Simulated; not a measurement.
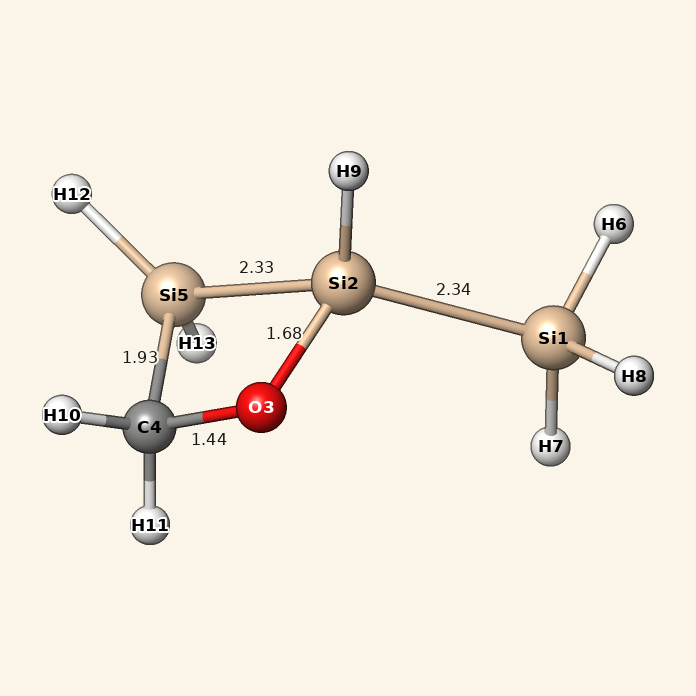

The numbers beside the sticks are distances in Å. Sticks don't show bond order. The geometry was computed by an optimisation with PBE0-D4/def2-TZVP. No frequency run is at hand to confirm it as a minimum.

> Which of the marked bonds are single, double, triple or aromatic?

Si1–Si2 single; Si2–O3 single; Si2–Si5 single; O3–C4 single; C4–Si5 single.

> Give the structure as SMILES.

[SiH3][Si@@H]1OC[SiH2]1

A run of the PBE0-D4/def2-TZVP relaxation behind this (13 atoms in its input) took 49 s of wall time on 4 threads of Arm Neoverse V1. The host was shared, so the time is rough. The program was a development build.
